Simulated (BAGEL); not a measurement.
# One shape, several levels: C3H3NO (SMILES CN=C=C=O)

Wanted: a comparison of 4 runs (HF/6-31G*, B3LYP/6-31G*, PBE0/6-31G*, RI-MP2/6-31G*) of C3H3NO. 

The results are computed with BAGEL 1.2.2.

26 further runs of the same task are left out: 26 set aside as unsound or not needed.

### Step 1. The system as given

The species is C3H3NO (8 atoms), meant as a singlet with charge 0. SMILES: `CN=C=C=O`. Geometry: relaxed at PBE0-D4/def2-TZVP.

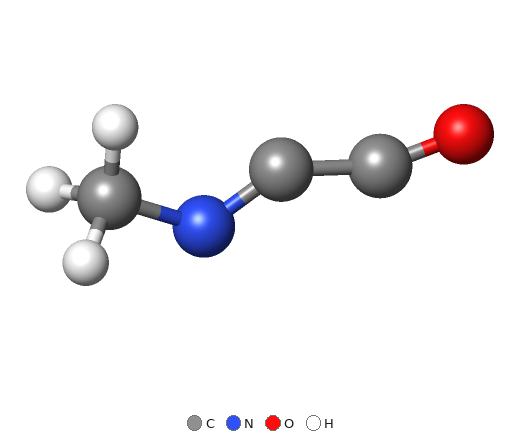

The structure, seen from a chosen angle (carbon grey, nitrogen blue, oxygen red, hydrogen white).

### Step 2. A single-point energy at HF/6-31G(d) (density fitting with qzvpp-jkfit, spherical functions) (run 1)

hf.json reads:

```json
{ "bagel" : [

{
  "title" : "molecule",
  "basis" : "6-31gs.json",
  "df_basis" : "qzvpp-jkfit",
  "angstrom" : "true",
  "geometry" : [
    { "atom" : "C", "xyz" : [      -0.498600,      -0.968500,       0.822100 ] },
    { "atom" : "N", "xyz" : [       0.538000,      -0.074100,       0.368500 ] },
    { "atom" : "C", "xyz" : [       0.292400,       0.656100,      -0.619000 ] },
    { "atom" : "C", "xyz" : [       0.920700,       1.590300,      -1.349700 ] },
    { "atom" : "O", "xyz" : [       1.060500,       2.380000,      -2.188700 ] },
    { "atom" : "H", "xyz" : [      -0.702500,      -0.741000,       1.872400 ] },
    { "atom" : "H", "xyz" : [      -0.097100,      -1.985900,       0.801000 ] },
    { "atom" : "H", "xyz" : [      -1.421200,      -0.914200,       0.237600 ] }
  ]
},

{ "title" : "hf" },

{ "title" : "print", "file" : "orbitals.molden", "orbitals" : "true" }

]}
```

The basis set 6-31G* is read from a file made from the Basis Set Exchange's data (not shown).

Command:

```sh
$ BAGEL_NUM_THREADS=1 BAGEL hf.json > hf.out
```

The log of the run:

```text
* using 1 threads per process

  ===============================================================
  ===============================================================

  *** Geometry ***

  { "atom" : "C", "xyz" : [     -0.942217,     -1.830200,      1.553544 ] },
  { "atom" : "N", "xyz" : [      1.016673,     -0.140029,      0.696364 ] },
  { "atom" : "C", "xyz" : [      0.552556,      1.239849,     -1.169740 ] },
  { "atom" : "C", "xyz" : [      1.739871,      3.005231,     -2.550563 ] },
  { "atom" : "O", "xyz" : [      2.004055,      4.497548,     -4.136044 ] },
  { "atom" : "H", "xyz" : [     -1.327533,     -1.400287,      3.538323 ] },
  { "atom" : "H", "xyz" : [     -0.183492,     -3.752807,      1.513671 ] },
  { "atom" : "H", "xyz" : [     -2.685679,     -1.727588,      0.448999 ] },

  Number of auxiliary basis functions:      433

  Since a DF basis is specified, we compute 2- and 3-index integrals:
    o Being stored without compression. Storage requirement is 0.020 GB

  Number of basis functions:       76
  Number of electrons      :       36

    * METHOD: MOLECULE                             0.17

  *** RHF ***

  === Nuclear Repulsion ===
   138.9063142913

      * DIIS with orbital gradients will be used.

  === RHF iteration (6-31gs.json) ===
      0       -244.33819434          0.02262728           0.03
      1       -244.42470145          0.01936706           0.03
      2       -244.54100747          0.00234463           0.03
      3       -244.54410078          0.00083187           0.03
      4       -244.54444671          0.00028118           0.03
      5       -244.54451441          0.00013289           0.03
      6       -244.54453190          0.00006467           0.03
      7       -244.54453569          0.00001667           0.03
      8       -244.54453592          0.00000594           0.03
      9       -244.54453595          0.00000235           0.03
     10       -244.54453595          0.00000137           0.03
     11       -244.54453595          0.00000030           0.03
     12       -244.54453595          0.00000016           0.03
     13       -244.54453595          0.00000008           0.03
     14       -244.54453595          0.00000002           0.03
     15       -244.54453595          0.00000001           0.03
    * SCF iteration converged.

    * Permanent dipole moment:
           (    0.407715,     0.579381,    -0.443035) a.u.

    * METHOD: HF                                   0.59

    * METHOD: PRINT                                0.01

  ===============================================================
```

Wall time 1.1 s (1 thread of Intel Xeon 6975P-C (Granite Rapids), shared host); peak memory 0.091 GiB.

### Step 3. A single-point energy at B3LYP/6-31G(d) (density fitting with qzvpp-jkfit, spherical functions) (run 2)

dft.json reads:

```json
{ "bagel" : [

{
  "title" : "molecule",
  "basis" : "6-31gs.json",
  "df_basis" : "qzvpp-jkfit",
  "angstrom" : "true",
  "geometry" : [
    { "atom" : "C", "xyz" : [   -0.498600,   -0.968500,    0.822100 ] },
    { "atom" : "N", "xyz" : [    0.538000,   -0.074100,    0.368500 ] },
    { "atom" : "C", "xyz" : [    0.292400,    0.656100,   -0.619000 ] },
    { "atom" : "C", "xyz" : [    0.920700,    1.590300,   -1.349700 ] },
    { "atom" : "O", "xyz" : [    1.060500,    2.380000,   -2.188700 ] },
    { "atom" : "H", "xyz" : [   -0.702500,   -0.741000,    1.872400 ] },
    { "atom" : "H", "xyz" : [   -0.097100,   -1.985900,    0.801000 ] },
    { "atom" : "H", "xyz" : [   -1.421200,   -0.914200,    0.237600 ] }
  ]
},
{ "title" : "ks", "xc_func" : "b3lyp" },
{ "title" : "print", "file" : "orbitals.molden", "orbitals" : "true" }

]}
```

The basis set 6-31G* is read from a file made from the Basis Set Exchange's data (not shown).

Command:

```sh
$ BAGEL_NUM_THREADS=1 BAGEL dft.json > dft.out
```

The log of the run:

```text
* using 1 threads per process

  ===============================================================
  ===============================================================

  *** Geometry ***

  { "atom" : "C", "xyz" : [     -0.942217,     -1.830200,      1.553544 ] },
  { "atom" : "N", "xyz" : [      1.016673,     -0.140029,      0.696364 ] },
  { "atom" : "C", "xyz" : [      0.552556,      1.239849,     -1.169740 ] },
  { "atom" : "C", "xyz" : [      1.739871,      3.005231,     -2.550563 ] },
  { "atom" : "O", "xyz" : [      2.004055,      4.497548,     -4.136044 ] },
  { "atom" : "H", "xyz" : [     -1.327533,     -1.400287,      3.538323 ] },
  { "atom" : "H", "xyz" : [     -0.183492,     -3.752807,      1.513671 ] },
  { "atom" : "H", "xyz" : [     -2.685679,     -1.727588,      0.448999 ] },

  Number of auxiliary basis functions:      433

  Since a DF basis is specified, we compute 2- and 3-index integrals:
    o Being stored without compression. Storage requirement is 0.020 GB

  Number of basis functions:       76
  Number of electrons      :       36

    * METHOD: MOLECULE                             0.13

  *** Kohn-Sham DFT ***

    * Removing 14051 points whose weight is below 1.00e-10
    * Grid points: 105197

  === Nuclear Repulsion ===
   138.9063142913

       - DIIS with orbital gradients will be used.

  === KS iteration (b3lyp / 6-31gs.json) ===
      0       -211.19744984          0.13820391           0.25
      1       -150.45691505          0.15303834           0.24
      2       -136.25504589          0.22982037           0.27
      3       -222.99546920          0.13169006           0.30
      4       -230.62169799          0.11401131           0.26
      5       -240.26114089          0.07814091           0.30
      6       -244.14167477          0.05770927           0.25
      7       -219.18005149          0.14090406           0.27
      8       -245.08597464          0.04773187           0.24
      9       -245.83486707          0.02018698           0.25
     10       -245.97357060          0.00724503           0.25
     11       -245.98281690          0.00518019           0.24
     12       -245.99009051          0.00139244           0.26
     13       -245.99090955          0.00034673           0.24
     14       -245.99095559          0.00011275           0.24
     15       -245.99096013          0.00003192           0.24
     16       -245.99096021          0.00003138           0.24
     17       -245.99096052          0.00001187           0.25
     18       -245.99096056          0.00000553           0.26
     19       -245.99096057          0.00000104           0.25
     20       -245.99096057          0.00000047           0.24
     21       -245.99096057          0.00000012           0.23
     22       -245.99096057          0.00000014           0.23
     23       -245.99096057          0.00000002           0.24
     24       -245.99096057          0.00000001           0.24
     25       -245.99096057          0.00000000           0.24
    * SCF iteration converged.

    * Permanent dipole moment:
           (    0.414486,     0.566213,    -0.423837) a.u.

    * METHOD: KS                                   6.94

    * METHOD: PRINT                                0.01

  ===============================================================
```

Wall time 7.5 s (1 thread of Intel Xeon 6975P-C (Granite Rapids), shared host); peak memory 0.37 GiB.

Run 3 isn't shown in full; the table further down has it.

### Step 4. A single-point energy at RI-MP2/6-31G(d) (density fitting with qzvpp-jkfit, spherical functions) (run 4)

job.json reads:

```json
{ "bagel" : [

{
  "title" : "molecule",
  "basis" : "6-31gs.json",
  "df_basis" : "qzvpp-jkfit",
  "angstrom" : true,
  "geometry" : [
    { "atom" : "C", "xyz" : [      -0.498600,      -0.968500,       0.822100 ] },
    { "atom" : "N", "xyz" : [       0.538000,      -0.074100,       0.368500 ] },
    { "atom" : "C", "xyz" : [       0.292400,       0.656100,      -0.619000 ] },
    { "atom" : "C", "xyz" : [       0.920700,       1.590300,      -1.349700 ] },
    { "atom" : "O", "xyz" : [       1.060500,       2.380000,      -2.188700 ] },
    { "atom" : "H", "xyz" : [      -0.702500,      -0.741000,       1.872400 ] },
    { "atom" : "H", "xyz" : [      -0.097100,      -1.985900,       0.801000 ] },
    { "atom" : "H", "xyz" : [      -1.421200,      -0.914200,       0.237600 ] }
  ]
},

{
  "title" : "hf"
},

{
  "title" : "mp2",
  "ncore" : 5
}

]}
```

The basis set 6-31G* is read from a file made from the Basis Set Exchange's data (not shown).

Command:

```sh
$ BAGEL_NUM_THREADS=1 BAGEL job.json > job.out
```

The log of the run:

```text
* using 1 threads per process

  ===============================================================
  ===============================================================

  *** Geometry ***

  { "atom" : "C", "xyz" : [     -0.942217,     -1.830200,      1.553544 ] },
  { "atom" : "N", "xyz" : [      1.016673,     -0.140029,      0.696364 ] },
  { "atom" : "C", "xyz" : [      0.552556,      1.239849,     -1.169740 ] },
  { "atom" : "C", "xyz" : [      1.739871,      3.005231,     -2.550563 ] },
  { "atom" : "O", "xyz" : [      2.004055,      4.497548,     -4.136044 ] },
  { "atom" : "H", "xyz" : [     -1.327533,     -1.400287,      3.538323 ] },
  { "atom" : "H", "xyz" : [     -0.183492,     -3.752807,      1.513671 ] },
  { "atom" : "H", "xyz" : [     -2.685679,     -1.727588,      0.448999 ] },

  Number of auxiliary basis functions:      433

  Since a DF basis is specified, we compute 2- and 3-index integrals:
    o Being stored without compression. Storage requirement is 0.020 GB

  Number of basis functions:       76
  Number of electrons      :       36

    * METHOD: MOLECULE                             0.13

  *** RHF ***

  === Nuclear Repulsion ===
   138.9063142913

      * DIIS with orbital gradients will be used.

  === RHF iteration (6-31gs.json) ===
      0       -244.33819434          0.02262728           0.03
      1       -244.42470145          0.01936706           0.03
      2       -244.54100747          0.00234463           0.03
      3       -244.54410078          0.00083187           0.03
      4       -244.54444671          0.00028118           0.03
      5       -244.54451441          0.00013289           0.03
      6       -244.54453190          0.00006467           0.03
      7       -244.54453569          0.00001667           0.03
      8       -244.54453592          0.00000594           0.03
      9       -244.54453595          0.00000235           0.03
     10       -244.54453595          0.00000137           0.03
     11       -244.54453595          0.00000030           0.03
     12       -244.54453595          0.00000016           0.03
     13       -244.54453595          0.00000008           0.03
     14       -244.54453595          0.00000002           0.03
     15       -244.54453595          0.00000001           0.03
    * SCF iteration converged.

    * Permanent dipole moment:
           (    0.407715,     0.579381,    -0.443035) a.u.

    * METHOD: HF                                   0.60

  *** RHF ***

  === Nuclear Repulsion ===
   138.9063142913

      * DIIS with orbital gradients will be used.

  === RHF iteration (6-31gs.json) ===
      0       -244.54453595          0.00000001           0.03
    * SCF iteration converged.

    * Permanent dipole moment:
           (    0.407715,     0.579381,    -0.443035) a.u.

  === DF-MP2 calculation ===

    * freezing 5 orbitals
    * 3-index integral transformation done
    * assembly done

      MP2 correlation energy:   -0.7089579836      0.02

      MP2 total energy:       -245.2534939334

    * METHOD: MP2                                  0.10

  ===============================================================
```

It took 1.1 s on 1 thread of Intel Xeon 6975P-C (Granite Rapids), shared host; peak memory 0.093 GiB.

### Step 5. The series

```tsv
run	level	frozen core orbitals	energy (Eh)	dipole moment (D)	HOMO energy (eV)	LUMO energy (eV)	wall time
1	HF/6-31G* (density fitting with qzvpp-jkfit, spherical functions)	–	-244.544536	2.12	-9.07	1.31	1.1 s
2	B3LYP/6-31G* (density fitting with qzvpp-jkfit, spherical functions)	–	-245.990961	2.08	-5.71	-2.82	7.5 s
3	PBE0/6-31G* (density fitting with qzvpp-jkfit, spherical functions)	–	-245.707482	2.11	-5.97	-2.67	7.2 s
4	RI-MP2/6-31G* (density fitting with qzvpp-jkfit, spherical functions)	5	-245.253494	–	–	–	1.1 s
```

### Step 6. Results

```
                                          quantity          value
                               run 4: total energy  -245.25349 Eh
run 4: correlation energy (5 core orbitals frozen)     -709.0 mEh
```

What this shows: Over runs 1, 2, 3 the dipole moment (its size) runs from 2.08 D (B3LYP/6-31G*) to 2.12 D (HF/6-31G*). Over runs 1, 2, 3 the HOMO–LUMO gap runs from 2.90 eV (B3LYP/6-31G*) to 10.38 eV (HF/6-31G*). Exact exchange widens orbital gaps. Totals of different functionals can't be ranked against each other. All runs together took 17 s, the longest 7.5 s.
